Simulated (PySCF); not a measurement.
# C2H6PSi+ (SMILES C#C[SiH2][PH3+]) at 3 levels

Aim: a comparison of 3 runs (HF/pc-0, HF/pc-1, HF/aug-pc-1) of C2H6PSi+. The job is set up through a Python script.

The results are computed with PySCF 2.14.0.

## 1. Starting point

C2H6PSi+ has 10 atoms, charge +1, and is taken as a singlet. SMILES: `C#C[SiH2][PH3+]`. The coordinates come from a GFN2-xTB relaxation.

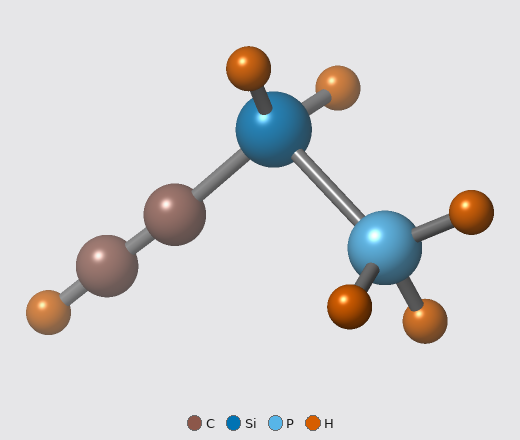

The structure, seen from a chosen angle (carbon brown, silicon blue, phosphorus blue, hydrogen orange).

## 2. The polarisability at HF/pc-0 (run 1)

input.py reads:

```python
import numpy
from pyscf import gto, scf
from pyscf.prop.polarizability import rhf

mol = gto.M(
    atom=[
    ('C', (-1.307910, 1.181310, -2.047020)),
    ('C', (-0.424990, 0.938790, -1.262780)),
    ('Si', (0.984470, 0.651650, -0.121960)),
    ('P', (0.066830, -1.090700, 1.214670)),
    ('H', (-2.099160, 1.379470, -2.715740)),
    ('H', (1.193280, 1.681610, 0.891730)),
    ('H', (2.134090, -0.036540, -0.701490)),
    ('H', (-0.288760, -2.268700, 0.594860)),
    ('H', (-1.096940, -0.840560, 1.908580)),
    ('H', (0.839100, -1.596310, 2.239150)),
],
    max_memory=1860,
    charge=1,
    basis='pc-0',
    verbose=4,
)

mf = scf.RHF(mol)
mf.conv_tol = 1e-10
mf.kernel()
if not mf.converged:
    mf = mf.newton().run(mf.mo_coeff, mf.mo_occ)

etot = mf.e_tot
print(f'total energy: {etot:.8f} hartree')
pol = rhf.Polarizability(mf)
alpha = pol.polarizability()
print('isotropic polarizability %.4f bohr^3' % (numpy.trace(alpha) / 3))
alpha_w = pol.polarizability_with_freq(freq=0.0774)
beta = pol.hyper_polarizability()
```

Launch:

```
$ OMP_NUM_THREADS=1 python input.py
```

The program printed:

```text
PySCF version 2.14.0

[INPUT] num. atoms = 10
[INPUT] num. electrons = 46
[INPUT] charge = 1
[INPUT] spin (= nelec alpha-beta = 2S) = 0
[INPUT] symmetry False subgroup None
[INPUT] Mole.unit = angstrom
[INPUT] Symbol           X                Y                Z      unit          X                Y                Z       unit  Magmom
[INPUT]  1 C     -1.307910000000   1.181310000000  -2.047020000000 AA   -2.471591695580   2.232352368210  -3.868307171507 Bohr   0.0
[INPUT]  2 C     -0.424990000000   0.938790000000  -1.262780000000 AA   -0.803114705679   1.774055988480  -2.386308355578 Bohr   0.0
[INPUT]  3 Si     0.984470000000   0.651650000000  -0.121960000000 AA    1.860378677851   1.231440029073  -0.230470998152 Bohr   0.0
[INPUT]  4 P      0.066830000000  -1.090700000000   1.214670000000 AA    0.126290396905  -2.061124284063   2.295393631725 Bohr   0.0
[INPUT]  5 H     -2.099160000000   1.379470000000  -2.715740000000 AA   -3.966837491642   2.606820497054  -5.132004825526 Bohr   0.0
[INPUT]  6 H      1.193280000000   1.681610000000   0.891730000000 AA    2.254972389921   3.177782348330   1.685125477058 Bohr   0.0
[INPUT]  7 H      2.134090000000  -0.036540000000  -0.701490000000 AA    4.032845625173  -0.069050592592  -1.325623979121 Bohr   0.0
[INPUT]  8 H     -0.288760000000  -2.268700000000   0.594860000000 AA   -0.545677315729  -4.287221658801   1.124122482459 Bohr   0.0
[INPUT]  9 H     -1.096940000000  -0.840560000000   1.908580000000 AA   -2.072916175080  -1.588428191264   3.606693486822 Bohr   0.0
[INPUT] 10 H      0.839100000000  -1.596310000000   2.239150000000 AA    1.585669191123  -3.016588709904   4.231380251820 Bohr   0.0

nuclear repulsion = 185.262686443004
number of shells = 14
number of NR pGTOs = 98
number of NR cGTOs = 56
basis = pc-0
ecp = {}

******** <class 'pyscf.scf.hf.RHF'> ********
method = RHF
initial guess = minao
damping factor = 0
level_shift factor = 0
DIIS = <class 'pyscf.scf.diis.CDIIS'>
diis_start_cycle = 1
diis_space = 8
diis_damp = 0
SCF conv_tol = 1e-10
SCF conv_tol_grad = None
SCF max_cycles = 50
direct_scf = True
direct_scf_tol = 1e-13
Set gradient conv threshold to 1e-05
Initial guess from minao.
init E= -708.417208430911
  HOMO = -0.311591807821625  LUMO = 0.0254866483146169  gap/eV = 9.17237
cycle= 1 E= -707.922814144076  delta_E= 0.494  |g|= 0.378  |ddm|= 3.21
  HOMO = -0.586175360781233  LUMO = -0.137738665602696  gap/eV = 12.20258
cycle= 2 E= -707.980326394323  delta_E= -0.0575  |g|= 0.102  |ddm|= 0.754
  HOMO = -0.579652583861096  LUMO = -0.0936620622182035  gap/eV = 13.22448
cycle= 3 E= -707.983246607556  delta_E= -0.00292  |g|= 0.0359  |ddm|= 0.175
  HOMO = -0.580210176558902  LUMO = -0.0954779618242919  gap/eV = 13.19024
cycle= 4 E= -707.983627626388  delta_E= -0.000381  |g|= 0.0179  |ddm|= 0.0607
  HOMO = -0.580152206175911  LUMO = -0.0951380281686114  gap/eV = 13.19791
cycle= 5 E= -707.983713517682  delta_E= -8.59e-05  |g|= 0.0025  |ddm|= 0.0207
  HOMO = -0.580581860588894  LUMO = -0.0953752969981452  gap/eV = 13.20314
cycle= 6 E= -707.983718061321  delta_E= -4.54e-06  |g|= 0.000845  |ddm|= 0.00527
  HOMO = -0.580483168092232  LUMO = -0.0952911171582352  gap/eV = 13.20275
cycle= 7 E= -707.983718932214  delta_E= -8.71e-07  |g|= 0.000438  |ddm|= 0.00203
  HOMO = -0.580573016308842  LUMO = -0.0952715382400102  gap/eV = 13.20573
cycle= 8 E= -707.98371930465  delta_E= -3.72e-07  |g|= 0.000182  |ddm|= 0.00154
  HOMO = -0.580555157862952  LUMO = -0.0952676285093806  gap/eV = 13.20535
cycle= 9 E= -707.9837193759  delta_E= -7.12e-08  |g|= 4.23e-05  |ddm|= 0.000836
  HOMO = -0.580560141656453  LUMO = -0.0952657589012827  gap/eV = 13.20553
cycle= 10 E= -707.983719378545  delta_E= -2.65e-09  |g|= 9.82e-06  |ddm|= 0.00017
  HOMO = -0.580557610539955  LUMO = -0.095266547232612  gap/eV = 13.20544
cycle= 11 E= -707.983719378622  delta_E= -7.69e-11  |g|= 1.47e-06  |ddm|= 2.99e-05
  HOMO = -0.580557540443  LUMO = -0.0952664510393569  gap/eV = 13.20544
Extra cycle  E= -707.983719378624  delta_E= -2.39e-12  |g|= 5.92e-07  |ddm|= 2.85e-06
converged SCF energy = -707.983719378624
total energy: -707.98371938 hartree
Isotropic polarizability 56.3147239603
Polarizability anisotropy 9.5297445658
isotropic polarizability 56.3147 bohr^3
```

It took 8.1 s on 1 thread of AMD EPYC 9R45 (Zen 5), shared host; peak memory 0.12 GiB.

## 3. The response to a field at HF/pc-1 (run 2)

input.py reads:

```python
# C#C[SiH2][PH3+]
import numpy
from pyscf import gto, scf
from pyscf.prop.polarizability import rhf

system = gto.M(
    atom='''
C   -1.307910   1.181310  -2.047020
C   -0.424990   0.938790  -1.262780
Si   0.984470   0.651650  -0.121960
P    0.066830  -1.090700   1.214670
H   -2.099160   1.379470  -2.715740
H    1.193280   1.681610   0.891730
H    2.134090  -0.036540  -0.701490
H   -0.288760  -2.268700   0.594860
H   -1.096940  -0.840560   1.908580
H    0.839100  -1.596310   2.239150
''',
    verbose=4,
    basis='pc-1',
    max_memory=1860,
    spin=0,
    charge=1,
)

calc0 = scf.RHF(system)
calc0.conv_tol = 1e-10
calc0.kernel()
if not calc0.converged:
    calc0 = calc0.newton().run(calc0.mo_coeff, calc0.mo_occ)

energy = calc0.e_tot
print('E = %.10f Eh' % energy)
pol = rhf.Polarizability(calc0)
alpha = pol.polarizability()
print('isotropic polarizability %.4f bohr^3' % (numpy.trace(alpha) / 3))
alpha_w = pol.polarizability_with_freq(freq=0.0774)
beta = pol.hyper_polarizability()
```

Launch:

```
$ OMP_NUM_THREADS=1 python input.py
```

The program printed:

```text
PySCF version 2.14.0

[... 68 lines left out ...]
converged SCF energy = -708.55247309768
[... 3 lines left out ...]
isotropic polarizability 58.3878 bohr^3
```

Run time: 38 s. Hardware: 1 thread of AMD EPYC 9R45 (Zen 5), shared host; peak memory 0.19 GiB.

## 4. The response to a field at HF/aug-pc-1 (run 3)

geometry.xyz reads:

```xyz
10
C2H6PSi
C     -1.307910     1.181310    -2.047020
C     -0.424990     0.938790    -1.262780
Si     0.984470     0.651650    -0.121960
P      0.066830    -1.090700     1.214670
H     -2.099160     1.379470    -2.715740
H      1.193280     1.681610     0.891730
H      2.134090    -0.036540    -0.701490
H     -0.288760    -2.268700     0.594860
H     -1.096940    -0.840560     1.908580
H      0.839100    -1.596310     2.239150
```

run.py reads:

```python
# C#C[SiH2][PH3+]
import numpy
from pyscf import gto, scf
from pyscf.prop.polarizability import rhf

mol = gto.M(
    atom='geometry.xyz',
    verbose=4,
    charge=1,
    max_memory=1860,
    basis='aug-pc-1',
)

mf = scf.RHF(mol)
mf.conv_tol = 1e-10
mf.kernel()
if not mf.converged:
    mf = mf.newton().run(mf.mo_coeff, mf.mo_occ)

etot = mf.e_tot
print(f'total energy: {etot:.8f} hartree')
pol = rhf.Polarizability(mf)
alpha = pol.polarizability()
print('isotropic polarizability %.4f bohr^3' % (numpy.trace(alpha) / 3))
alpha_w = pol.polarizability_with_freq(freq=0.0774)
beta = pol.hyper_polarizability()
```

Launch:

```
$ OMP_NUM_THREADS=1 python run.py
```

The program printed:

```text
PySCF version 2.14.0

[... 68 lines left out ...]
converged SCF energy = -708.564861002335
total energy: -708.56486100 hartree
[... 2 lines left out ...]
isotropic polarizability 65.1510 bohr^3
```

Run time: 4.4 min. Hardware: 1 thread of AMD EPYC 9R45 (Zen 5), shared host; peak memory 0.66 GiB.

## 5. All runs side by side

```
run        level  energy (Eh)  HOMO energy (eV)  LUMO energy (eV)  HOMO–LUMO gap (eV)  wall time
  1      HF/pc-0  -707.983719            -15.80             -2.59               13.21      8.1 s
  2      HF/pc-1  -708.552473            -15.53             -2.45               13.08       38 s
  3  HF/aug-pc-1  -708.564861            -15.47             -2.77               12.69    4.4 min
```

## 6. Outcome

```
                                   quantity          value
                        run 3: total energy  -708.56486 Eh
                         run 3: HOMO energy      -15.47 eV
                         run 3: LUMO energy       -2.77 eV
                       run 3: HOMO–LUMO gap       12.69 eV
          run 3: mean static polarisability     65.2 bohr³
run 3: mean polarisability at ω = 0.0774 Eh     67.2 bohr³
```

The HOMO–LUMO gap runs from 12.69 eV (HF/aug-pc-1) to 13.21 eV (HF/pc-0). All runs together took 5.2 min, the longest 4.4 min.
